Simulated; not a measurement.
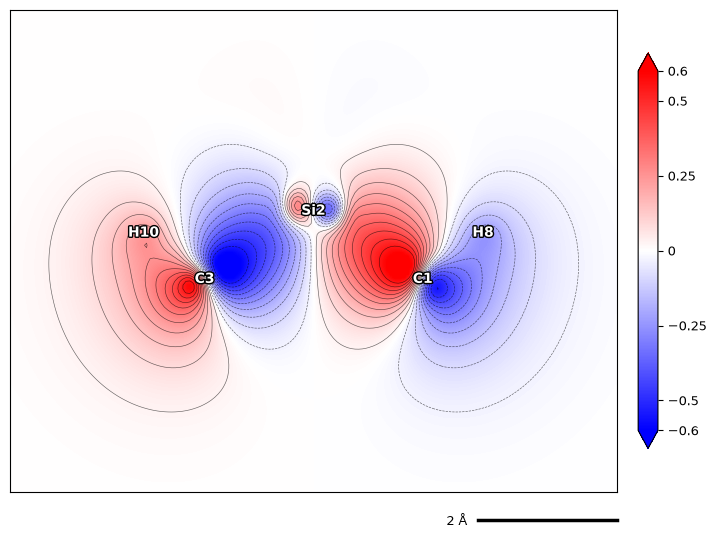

Figure 1: C2H6F2Si (SMILES C[Si](C)(F)F). The HOMO on the plane of atoms Si2, C3 and H10 (values in Å⁻³ᐟ²; the overall sign is arbitrary).

Geometry: PBE0-D4/def2-TZVP.

The calculation used an electronic-structure code, RKS PBE0-D4/def2-TZVPP.

| atom | x (Å) | y (Å) | z (Å) |
| --- | --- | --- | --- |
| C | -1.5541 | 0.2322 | 0.2483 |
| Si | 0.0943 | 0.2730 | -0.5786 |
| C | 1.4759 | -0.5257 | 0.3466 |
| F | -0.0335 | -0.4234 | -2.0088 |
| F | 0.4840 | 1.7932 | -0.8680 |
| H | -1.5182 | 0.7435 | 1.2132 |
| H | -1.8780 | -0.7971 | 0.4201 |
| H | -2.3059 | 0.7266 | -0.3712 |
| H | 1.6260 | -0.0429 | 1.3152 |
| H | 2.4081 | -0.4526 | -0.2182 |
| H | 1.2664 | -1.5836 | 0.5222 |

Q: What is the character of this orbital?

A: Its weight (Hirshfeld) is mainly on C1 (about 25 %), C3 (about 25 %) and Si2 (about 20 %). Its energy is −8.98 eV.

A run of the PBE0-D4/def2-TZVPP single point behind this (11 atoms in its input) needed 2.6 s (wall time) on 4 threads of Arm Neoverse V2. The host was shared with other jobs. The program was a development build.
